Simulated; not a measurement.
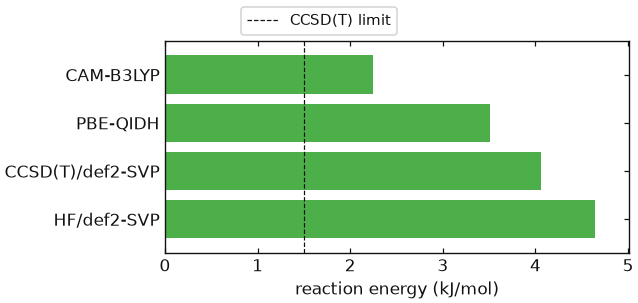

Electronic reaction energy of GaSiH₅SO ([SiH3][O][GaH][SH]) + Si₂H₆O₂ (O[SiH](O)[SiH3]) → Si₃H₈O₂ (O[SiH]([SiH3])O[SiH3]) + GaH₃SO ([OH][GaH][SH]) (SMILES in brackets) at several levels (functionals in def2-TZVPP unless a basis is named), isolated molecules at PBE0-D4 triple-zeta geometries, minima by their frequencies, no zero-point or thermal terms. The line is frozen-core CCSD(T) at the basis limit (MP2 extrapolated from triple and quadruple zeta, plus CCSD(T) less MP2 in a smaller set). PBE-QIDH holds a correlation term that converges slowly with the basis, so part of the distance to the limit is basis error. No dispersion term is added to PBE-QIDH. The distance of CCSD(T)/def2-SVP and HF/def2-SVP to the limit includes basis error.

**What range do the values span, the line included?**

From 1.5 kJ/mol (CCSD(T) limit) to 4.6 kJ/mol (HF/def2-SVP).

**Which level comes closest to the line (CCSD(T) limit), and which misses most?**

Closest CAM-B3LYP (2.2 kJ/mol), against 1.5 kJ/mol; farthest HF/def2-SVP (4.6 kJ/mol).

Caveats: no scalar relativity up to krypton; outer-core shells are correlated without core-valence functions, which makes the correlated values less sure; one conformer of each flexible molecule.
